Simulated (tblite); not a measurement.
# Geometry relaxation, with input and output: C5H12P (charge +1) (part 1 of 2)

The run: geometry relaxation of C5H12P, charge +1. Method and program: GFN2-xTB geometry optimisation, gas phase (tblite 0.8.0).

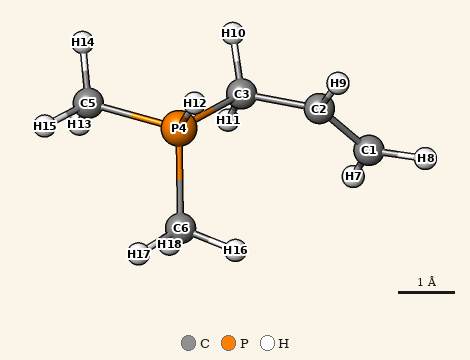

Fig. 1: The starting structure (ball-and-stick view, seen at a tilt; atoms are numbered from 1 in the order of the input).

## Input
```
{"job": {"kind": "relax", "xc": "GFN2-xTB", "basis": "xTB"}, "charge": 1, "multiplicity": 1}
C      2.800300    -0.353000    -0.360700
C      1.860900     0.269200     0.376300
C      0.628800     0.874900    -0.161900
P     -0.792300     0.080200     0.595700
C     -2.193300     0.955000    -0.079900
C     -0.892000    -1.529700    -0.200700
H      2.688100    -0.442200    -1.439900
H      3.686200    -0.770700     0.101500
H      2.020900     0.334200     1.462400
H      0.601400     1.943700     0.086700
H      0.558800     0.785700    -1.256500
H     -0.767500     0.033700     2.016400
H     -2.162500     0.954700    -1.170200
H     -2.184400     1.993200     0.255500
H     -3.129900     0.497100     0.235300
H     -0.040900    -2.152100     0.105700
H     -1.805100    -2.038000     0.102600
H     -0.886400    -1.429500    -1.286500
```

The first line tells a small driver script what to run in tblite; the rest is the geometry in Å.

Run on 1 CPU thread, shared host.

Launched with:
```bash
OMP_NUM_THREADS=1 python <driver script> task.json out
```

## What the program printed
```
step      E/eV     max force
  0    -513.86633    2.389
  1    -513.94188    1.594
  2    -513.99001    0.715
  3    -514.03131    0.539
  4    -514.06042    0.405
  5    -514.07234    0.239
  6    -514.07994    0.242
  7    -514.08713    0.231
  8    -514.09773    0.368
  9    -514.11013    0.440
 10    -514.12148    0.327
 11    -514.12883    0.166
 12    -514.13318    0.150
 13    -514.13705    0.192
 14    -514.14107    0.198
 15    -514.14442    0.127
 16    -514.14673    0.102
 17    -514.14835    0.108
 18    -514.14975    0.091
 19    -514.15094    0.087
 20    -514.15165    0.049
 21    -514.15200    0.045
 22    -514.15227    0.044
 23    -514.15257    0.045
 24    -514.15287    0.042
 25    -514.15313    0.038
 26    -514.15335    0.034
 27    -514.15358    0.047
 28    -514.15385    0.047
 29    -514.15409    0.030
 30    -514.15426    0.030
 31    -514.15441    0.032
 32    -514.15458    0.043
 33    -514.15477    0.037
 34    -514.15495    0.030
 35    -514.15510    0.029
 36    -514.15524    0.036
 37    -514.15536    0.034
 38    -514.15544    0.019
 39    -514.15550    0.022
 40    -514.15556    0.022
 41    -514.15566    0.034
 42    -514.15578    0.033
 43    -514.15589    0.024
 44    -514.15598    0.028
 45    -514.15606    0.026
 46    -514.15614    0.026
 47    -514.15622    0.024
 48    -514.15630    0.028
 49    -514.15637    0.022
 50    -514.15644    0.022
 51    -514.15649    0.016
 52    -514.15652    0.012
 53    -514.15654    0.011
 54    -514.15657    0.014
 55    -514.15661    0.020
 56    -514.15664    0.014
 57    -514.15666    0.012
 58    -514.15667    0.010
```

## Trajectory as extended XYZ (Å, eV, eV/Å), 27 of the 59 frames kept, from step=0 to step=58
```
18
Properties=species:S:1:pos:R:3:forces:R:3 step=0 energy=-513.86633
C     2.8003   -0.3530   -0.3607   -1.0210   0.5810   0.5260
C     1.8609    0.2692    0.3763    2.0980  -1.1410  -0.0500
C     0.6288    0.8749   -0.1619    0.1420   0.7600   0.0740
P    -0.7923    0.0802    0.5957   -0.3060  -0.3030  -0.6680
C    -2.1933    0.9550   -0.0799   -0.7140   0.5660   0.3610
C    -0.8920   -1.5297   -0.2007    0.2730  -0.7170   0.6370
H     2.6881   -0.4422   -1.4399    0.1610  -0.0020   0.3840
H     3.6862   -0.7707    0.1015   -0.2430   0.1170  -0.2240
H     2.0209    0.3342    1.4624   -0.1840   0.0830  -0.4920
H     0.6014    1.9437    0.0867    0.0120   0.0500  -0.0110
H     0.5588    0.7857   -1.2565   -0.0560  -0.1060   0.2330
H    -0.7675    0.0337    2.0164    0.0210   0.0110  -0.8510
H    -2.1625    0.9547   -1.1702    0.1610  -0.1220   0.0500
H    -2.1844    1.9932    0.2555   -0.0940   0.0320   0.0190
H    -3.1299    0.4971    0.2353   -0.0670   0.0150   0.0280
H    -0.0409   -2.1521    0.1057   -0.1380   0.0690  -0.1260
H    -1.8051   -2.0380    0.1026   -0.0730  -0.0750   0.0000
H    -0.8864   -1.4295   -1.2865    0.0280   0.1830   0.1080
18
Properties=species:S:1:pos:R:3:forces:R:3 step=2 energy=-513.99001
C     2.7939   -0.3511   -0.3603    0.1170  -0.0840   0.0960
C     1.8937    0.2539    0.3858   -0.1800   0.1440  -0.2860
C     0.6382    0.8898   -0.1573    0.3550  -0.1620   0.2130
P    -0.7997    0.0737    0.5755   -0.0380   0.1040  -0.4240
C    -2.2121    0.9689   -0.0719   -0.1430   0.0320  -0.0520
C    -0.8868   -1.5483   -0.1865   -0.1370  -0.1200  -0.0770
H     2.6924   -0.4418   -1.4276    0.0480   0.0010  -0.0260
H     3.6771   -0.7665    0.0936    0.0230  -0.0410  -0.1280
H     2.0169    0.3363    1.4500    0.0740   0.0450   0.2470
H     0.6024    1.9478    0.0873    0.0670   0.2660   0.0800
H     0.5573    0.7828   -1.2494    0.0410  -0.0290   0.2050
H    -0.7670    0.0339    1.9896    0.0000  -0.0080  -0.7150
H    -2.1581    0.9513   -1.1671    0.0320  -0.0320   0.1760
H    -2.1876    1.9970    0.2572   -0.1200   0.3100   0.1280
H    -3.1342    0.4972    0.2368   -0.3030  -0.0210   0.0980
H    -0.0418   -2.1527    0.1033    0.2620  -0.2610   0.0740
H    -1.8080   -2.0412    0.1032   -0.1290  -0.1830   0.0670
H    -0.8854   -1.4246   -1.2805    0.0310   0.0380   0.3270
18
Properties=species:S:1:pos:R:3:forces:R:3 step=4 energy=-514.06042
C     2.7996   -0.3573   -0.3611   -0.2560   0.1890   0.2500
C     1.9020    0.2560    0.3868    0.1220  -0.0250  -0.1040
C     0.6612    0.8943   -0.1441   -0.2790   0.1220  -0.0810
P    -0.8063    0.0758    0.5362    0.0470   0.0930  -0.0690
C    -2.2339    0.9818   -0.0675    0.0220  -0.0160   0.0440
C    -0.8894   -1.5693   -0.1783    0.0050   0.0280   0.0520
H     2.6984   -0.4415   -1.4216   -0.0040  -0.0200  -0.2850
H     3.6762   -0.7682    0.0821    0.3360  -0.2030   0.0740
H     2.0191    0.3400    1.4534    0.1370   0.0030   0.1950
H     0.6083    1.9639    0.0927    0.1040  -0.0530   0.0560
H     0.5603    0.7796   -1.2315    0.1760   0.0520   0.0210
H    -0.7668    0.0334    1.9260   -0.0110  -0.0130  -0.2430
H    -2.1545    0.9478   -1.1559   -0.1530   0.0930  -0.0310
H    -2.1983    2.0168    0.2657   -0.1420   0.0190   0.0350
H    -3.1556    0.4970    0.2438   -0.1060   0.1020   0.0330
H    -0.0284   -2.1683    0.1059    0.0020  -0.0930   0.0540
H    -1.8178   -2.0557    0.1080   -0.0040  -0.1520   0.0610
H    -0.8830   -1.4199   -1.2591    0.0010  -0.1260  -0.0630
18
Properties=species:S:1:pos:R:3:forces:R:3 step=7 energy=-514.08713
C     2.7998   -0.3558   -0.3553    0.1580  -0.0680  -0.0860
C     1.9061    0.2613    0.3923   -0.0140  -0.0020   0.1040
C     0.6563    0.9039   -0.1431    0.1650  -0.0470  -0.0110
P    -0.8093    0.0809    0.5113   -0.0640  -0.0520  -0.0160
C    -2.2453    0.9877   -0.0635   -0.0720   0.0250  -0.0570
C    -0.8898   -1.5782   -0.1720   -0.0040  -0.0350  -0.0670
H     2.7014   -0.4416   -1.4304    0.0040   0.0270   0.1860
H     3.6935   -0.7816    0.0781   -0.1430   0.0470  -0.0850
H     2.0324    0.3420    1.4660    0.0550   0.0070  -0.0660
H     0.6200    1.9692    0.1011    0.0220   0.0220   0.0440
H     0.5793    0.7850   -1.2277    0.1430   0.1020  -0.1170
H    -0.7672    0.0323    1.8830    0.0030   0.0020   0.1380
H    -2.1705    0.9570   -1.1533   -0.1950   0.1200  -0.0300
H    -2.2169    2.0245    0.2724   -0.0740  -0.0520   0.0170
H    -3.1722    0.5082    0.2497    0.0010   0.0750   0.0170
H    -0.0261   -2.1811    0.1122   -0.0820   0.0380   0.0440
H    -1.8181   -2.0744    0.1157    0.1090  -0.0190   0.0340
H    -0.8822   -1.4331   -1.2551   -0.0150  -0.1910  -0.0470
18
Properties=species:S:1:pos:R:3:forces:R:3 step=9 energy=-514.11013
C     2.8066   -0.3536   -0.3501    0.1290  -0.0970  -0.0770
C     1.9133    0.2632    0.4026   -0.0290  -0.0410  -0.0230
C     0.6592    0.9103   -0.1475    0.4150  -0.1400   0.0470
P    -0.8168    0.0826    0.4893    0.0210  -0.0140  -0.0410
C    -2.2604    0.9936   -0.0661   -0.0990   0.0440  -0.0980
C    -0.8903   -1.5863   -0.1741   -0.0380  -0.0760  -0.1210
H     2.7036   -0.4393   -1.4268   -0.0120   0.0390   0.2360
H     3.7041   -0.7949    0.0688   -0.2500   0.1460  -0.0680
H     2.0552    0.3445    1.4769   -0.0470   0.0200  -0.1650
H     0.6359    1.9727    0.1152   -0.0520  -0.0220  -0.0010
H     0.6192    0.8043   -1.2395    0.0670   0.1080   0.0540
H    -0.7677    0.0312    1.8606   -0.0110   0.0140   0.1380
H    -2.2139    0.9833   -1.1570   -0.1320   0.0740  -0.0410
H    -2.2456    2.0238    0.2807    0.0580   0.0700   0.0510
H    -3.1882    0.5302    0.2574   -0.0530  -0.0980   0.0410
H    -0.0347   -2.1894    0.1248    0.0630   0.0730   0.0480
H    -1.8047   -2.0968    0.1283   -0.0060   0.0520   0.0210
H    -0.8836   -1.4729   -1.2617   -0.0210  -0.1510  -0.0010
18
Properties=species:S:1:pos:R:3:forces:R:3 step=11 energy=-514.12883
C     2.8143   -0.3542   -0.3467   -0.0550  -0.0210   0.0120
C     1.9226    0.2603    0.4090    0.0180  -0.0350  -0.0810
C     0.6804    0.9106   -0.1495    0.0850  -0.0470   0.0440
P    -0.8213    0.0840    0.4672    0.0590   0.0370  -0.0450
C    -2.2791    1.0017   -0.0725   -0.0220   0.0240  -0.0070
C    -0.8920   -1.5975   -0.1808   -0.0040  -0.0170  -0.0110
H     2.7044   -0.4353   -1.4143   -0.0420   0.0100  -0.0610
H     3.7037   -0.8003    0.0590    0.0190   0.0350   0.0870
H     2.0729    0.3478    1.4779   -0.0730   0.0120  -0.0510
H     0.6474    1.9720    0.1276   -0.0430  -0.0920  -0.0100
H     0.6595    0.8280   -1.2458    0.0300   0.0620   0.1250
H    -0.7691    0.0311    1.8465   -0.0330   0.0210  -0.0370
H    -2.2611    1.0114   -1.1635   -0.0760   0.0330  -0.0320
H    -2.2674    2.0269    0.2909    0.1270   0.0700   0.0350
H    -3.2051    0.5435    0.2665    0.0010  -0.1640   0.0230
H    -0.0384   -2.1919    0.1387    0.1330   0.0920   0.0220
H    -1.7943   -2.1139    0.1409   -0.1060   0.0790   0.0100
H    -0.8861   -1.5179   -1.2693   -0.0210  -0.0990  -0.0230
18
Properties=species:S:1:pos:R:3:forces:R:3 step=13 energy=-514.13705
C     2.8159   -0.3574   -0.3470   -0.0340  -0.0140  -0.0060
C     1.9266    0.2571    0.4080    0.0310  -0.0140   0.0010
C     0.6934    0.9076   -0.1472   -0.1890   0.0340  -0.0030
P    -0.8201    0.0858    0.4568   -0.0340  -0.0020  -0.0370
C    -2.2871    1.0063   -0.0751    0.0400  -0.0060   0.0360
C    -0.8925   -1.6027   -0.1836    0.0200   0.0270   0.0450
H     2.7019   -0.4333   -1.4124   -0.0240  -0.0210  -0.1350
H     3.7029   -0.7988    0.0609    0.1100  -0.0260   0.0950
H     2.0735    0.3496    1.4739   -0.0310  -0.0080   0.0590
H     0.6482    1.9663    0.1314   -0.0030  -0.0230   0.0440
H     0.6748    0.8400   -1.2408    0.0240   0.0150  -0.0010
H    -0.7718    0.0326    1.8402   -0.0330   0.0200  -0.1150
H    -2.2820    1.0231   -1.1674   -0.0550   0.0260   0.0220
H    -2.2659    2.0316    0.2964    0.0790  -0.0310   0.0010
H    -3.2094    0.5371    0.2709    0.1010  -0.0760  -0.0010
H    -0.0315   -2.1857    0.1445    0.0490   0.0910  -0.0020
H    -1.7972   -2.1134    0.1456   -0.0390   0.0790   0.0050
H    -0.8884   -1.5397   -1.2732   -0.0130  -0.0710  -0.0070
18
Properties=species:S:1:pos:R:3:forces:R:3 step=16 energy=-514.14673
C     2.8185   -0.3645   -0.3490    0.0220   0.0100   0.0000
C     1.9316    0.2528    0.4083   -0.0620  -0.0020   0.0240
C     0.6941    0.9062   -0.1452    0.0090   0.0240  -0.0410
P    -0.8242    0.0874    0.4353   -0.0170  -0.0200  -0.0480
C    -2.2941    1.0114   -0.0767    0.0370  -0.0240  -0.0200
C    -0.8922   -1.6072   -0.1848   -0.0060   0.0160  -0.0190
H     2.6977   -0.4338   -1.4198    0.0460  -0.0500   0.0760
H     3.7109   -0.7988    0.0700   -0.0520   0.0250  -0.0550
H     2.0730    0.3503    1.4760    0.0000  -0.0430   0.0030
H     0.6499    1.9597    0.1448   -0.0090   0.0470   0.0760
H     0.6999    0.8589   -1.2376   -0.0410  -0.0110  -0.0780
H    -0.7797    0.0369    1.8159   -0.0320   0.0090  -0.0520
H    -2.3193    1.0438   -1.1687    0.0010   0.0070   0.0310
H    -2.2580    2.0333    0.3050    0.0040  -0.0680   0.0130
H    -3.2036    0.5228    0.2781    0.0850   0.0150   0.0260
H    -0.0187   -2.1676    0.1534   -0.0430   0.0380   0.0050
H    -1.8020   -2.1053    0.1540    0.0550   0.0300   0.0280
H    -0.8928   -1.5799   -1.2771    0.0030  -0.0050   0.0320
18
Properties=species:S:1:pos:R:3:forces:R:3 step=18 energy=-514.14975
C     2.8191   -0.3649   -0.3482   -0.0290   0.0290   0.0330
C     1.9299    0.2507    0.4094   -0.0470  -0.0010  -0.0210
C     0.6929    0.9084   -0.1480    0.0860   0.0200  -0.0220
P    -0.8264    0.0870    0.4242    0.0790   0.0330  -0.0290
C    -2.2935    1.0112   -0.0784    0.0080  -0.0080  -0.0240
C    -0.8923   -1.6072   -0.1863   -0.0040   0.0030  -0.0220
H     2.6996   -0.4377   -1.4185    0.0360  -0.0350   0.0610
H     3.7119   -0.7983    0.0698   -0.0430   0.0180  -0.0350
H     2.0735    0.3473    1.4780   -0.0230  -0.0380  -0.0370
H     0.6503    1.9604    0.1552   -0.0160  -0.0130   0.0200
H     0.7064    0.8651   -1.2425   -0.0480   0.0170  -0.0040
H    -0.7848    0.0390    1.8029   -0.0260   0.0020  -0.0080
H    -2.3330    1.0520   -1.1674    0.0170  -0.0010  -0.0410
H    -2.2556    2.0287    0.3091    0.0050   0.0000   0.0370
H    -3.1957    0.5195    0.2827   -0.0050  -0.0150   0.0480
H    -0.0175   -2.1591    0.1571    0.0000  -0.0110   0.0220
H    -1.7996   -2.1011    0.1595    0.0070  -0.0140   0.0450
H    -0.8941   -1.5948   -1.2770    0.0030   0.0140  -0.0250
18
Properties=species:S:1:pos:R:3:forces:R:3 step=20 energy=-514.15165
C     2.8179   -0.3639   -0.3462   -0.0220  -0.0010   0.0140
C     1.9261    0.2492    0.4092    0.0120   0.0070  -0.0240
C     0.6960    0.9114   -0.1512    0.0060   0.0180  -0.0050
P    -0.8234    0.0884    0.4155    0.0360   0.0260   0.0020
C    -2.2921    1.0105   -0.0807   -0.0090   0.0070  -0.0060
C    -0.8922   -1.6068   -0.1882    0.0120  -0.0050  -0.0010
H     2.7030   -0.4428   -1.4144    0.0060  -0.0100  -0.0210
H     3.7100   -0.7965    0.0682    0.0130  -0.0140   0.0280
H     2.0713    0.3427    1.4770   -0.0390  -0.0190  -0.0070
H     0.6492    1.9602    0.1633    0.0000  -0.0120  -0.0190
H     0.7067    0.8700   -1.2462   -0.0190   0.0430   0.0140
H    -0.7901    0.0407    1.7939   -0.0070   0.0010   0.0040
H    -2.3400    1.0569   -1.1688    0.0140  -0.0030  -0.0410
H    -2.2526    2.0251    0.3139    0.0000   0.0160   0.0240
H    -3.1893    0.5156    0.2886   -0.0150  -0.0140   0.0290
H    -0.0167   -2.1533    0.1606    0.0130  -0.0350   0.0130
H    -1.7976   -2.0980    0.1657   -0.0010  -0.0170   0.0330
H    -0.8948   -1.6031   -1.2784   -0.0010   0.0130  -0.0360
18
Properties=species:S:1:pos:R:3:forces:R:3 step=22 energy=-514.15227
C     2.8169   -0.3643   -0.3457    0.0170  -0.0250  -0.0150
C     1.9251    0.2495    0.4080    0.0170   0.0070  -0.0070
C     0.6971    0.9131   -0.1523   -0.0240   0.0060  -0.0020
P    -0.8209    0.0898    0.4140   -0.0280  -0.0130   0.0050
C    -2.2917    1.0105   -0.0816   -0.0040   0.0050   0.0000
C    -0.8914   -1.6067   -0.1888    0.0130  -0.0060   0.0020
H     2.7044   -0.4449   -1.4141    0.0020  -0.0010  -0.0200
H     3.7093   -0.7963    0.0694    0.0040  -0.0160   0.0320
H     2.0678    0.3401    1.4760   -0.0320  -0.0100   0.0070
H     0.6485    1.9601    0.1640    0.0080   0.0240  -0.0120
H     0.7041    0.8730   -1.2466   -0.0020   0.0420  -0.0120
H    -0.7917    0.0413    1.7925    0.0040   0.0030   0.0040
H    -2.3392    1.0568   -1.1710    0.0020   0.0000   0.0060
H    -2.2513    2.0247    0.3161   -0.0080  -0.0050   0.0010
H    -3.1877    0.5135    0.2914    0.0130   0.0050   0.0010
H    -0.0159   -2.1537    0.1617   -0.0030  -0.0210  -0.0060
H    -1.7970   -2.0974    0.1687    0.0240   0.0020   0.0100
H    -0.8950   -1.6027   -1.2801   -0.0020   0.0030   0.0060
18
Properties=species:S:1:pos:R:3:forces:R:3 step=25 energy=-514.15313
C     2.8175   -0.3675   -0.3460    0.0080  -0.0010  -0.0020
C     1.9253    0.2504    0.4046   -0.0250  -0.0120  -0.0060
C     0.6964    0.9166   -0.1545    0.0090   0.0020  -0.0050
P    -0.8204    0.0903    0.4117    0.0010  -0.0090   0.0010
C    -2.2918    1.0109   -0.0830    0.0090  -0.0090   0.0130
C    -0.8886   -1.6076   -0.1893    0.0020   0.0000   0.0110
H     2.7074   -0.4481   -1.4157    0.0180   0.0050   0.0180
H     3.7086   -0.7990    0.0752   -0.0290  -0.0110   0.0030
H     2.0585    0.3349    1.4752   -0.0070  -0.0020  -0.0200
H     0.6491    1.9632    0.1640    0.0050   0.0130   0.0030
H     0.7011    0.8845   -1.2491    0.0050   0.0180  -0.0090
H    -0.7937    0.0425    1.7904    0.0110   0.0040   0.0020
H    -2.3395    1.0579   -1.1729   -0.0130   0.0040   0.0360
H    -2.2514    2.0235    0.3195   -0.0060  -0.0040  -0.0190
H    -3.1842    0.5119    0.2957   -0.0010   0.0070  -0.0250
H    -0.0152   -2.1576    0.1624    0.0070   0.0040  -0.0240
H    -1.7923   -2.0971    0.1749    0.0090   0.0030  -0.0130
H    -0.8957   -1.6034   -1.2814   -0.0020  -0.0120   0.0360
18
Properties=species:S:1:pos:R:3:forces:R:3 step=27 energy=-514.15358
C     2.8182   -0.3693   -0.3460   -0.0280   0.0180   0.0180
C     1.9242    0.2495    0.4023   -0.0250  -0.0120  -0.0110
C     0.6965    0.9191   -0.1563    0.0070   0.0140  -0.0120
P    -0.8203    0.0901    0.4092    0.0410   0.0220   0.0040
C    -2.2917    1.0107   -0.0828    0.0050  -0.0080   0.0160
C    -0.8867   -1.6085   -0.1888    0.0020   0.0050   0.0160
H     2.7105   -0.4494   -1.4155    0.0220   0.0060   0.0030
H     3.7065   -0.8019    0.0789   -0.0180  -0.0180   0.0020
H     2.0533    0.3319    1.4735    0.0020  -0.0010  -0.0160
H     0.6503    1.9658    0.1652    0.0020  -0.0160   0.0070
H     0.7020    0.8936   -1.2516    0.0020   0.0010   0.0050
H    -0.7941    0.0437    1.7880    0.0150   0.0020   0.0000
H    -2.3434    1.0603   -1.1713   -0.0070   0.0000   0.0020
H    -2.2524    2.0224    0.3205    0.0030   0.0130  -0.0070
H    -3.1826    0.5115    0.2966   -0.0280  -0.0100  -0.0130
H    -0.0139   -2.1589    0.1616    0.0290   0.0040  -0.0120
H    -1.7887   -2.0969    0.1780   -0.0220  -0.0120  -0.0020
H    -0.8964   -1.6074   -1.2798   -0.0010  -0.0070   0.0000
18
Properties=species:S:1:pos:R:3:forces:R:3 step=29 energy=-514.15409
C     2.8176   -0.3707   -0.3454   -0.0280   0.0060   0.0090
C     1.9209    0.2479    0.3992   -0.0020   0.0020   0.0000
C     0.6971    0.9228   -0.1592   -0.0100   0.0130  -0.0120
P    -0.8179    0.0909    0.4072    0.0150   0.0200   0.0030
C    -2.2913    1.0100   -0.0812   -0.0130   0.0020   0.0020
C    -0.8844   -1.6092   -0.1869    0.0010   0.0010   0.0040
H     2.7157   -0.4503   -1.4150    0.0170   0.0090  -0.0170
H     3.7021   -0.8066    0.0835   -0.0100  -0.0200   0.0080
H     2.0470    0.3285    1.4702    0.0030  -0.0020   0.0100
H     0.6518    1.9680    0.1668    0.0010  -0.0140   0.0140
H     0.7024    0.9040   -1.2541    0.0020  -0.0130  -0.0060
H    -0.7931    0.0453    1.7859    0.0250   0.0050   0.0030
H    -2.3473    1.0625   -1.1689    0.0070  -0.0080  -0.0240
H    -2.2531    2.0221    0.3206    0.0070   0.0100   0.0090
H    -3.1827    0.5104    0.2961   -0.0230  -0.0150   0.0060
H    -0.0103   -2.1603    0.1592    0.0260   0.0100   0.0040
H    -1.7861   -2.0973    0.1810   -0.0180  -0.0100   0.0110
H    -0.8972   -1.6115   -1.2772   -0.0020   0.0040  -0.0240
```

Cost: the GFN2-xTB geometry optimisation behind this (18 atoms in its input) took 0.23 s (wall time) on one thread of AMD EPYC 9R45, with a peak memory of 0.18 GiB. The machine was shared with other jobs, which can slow a run.
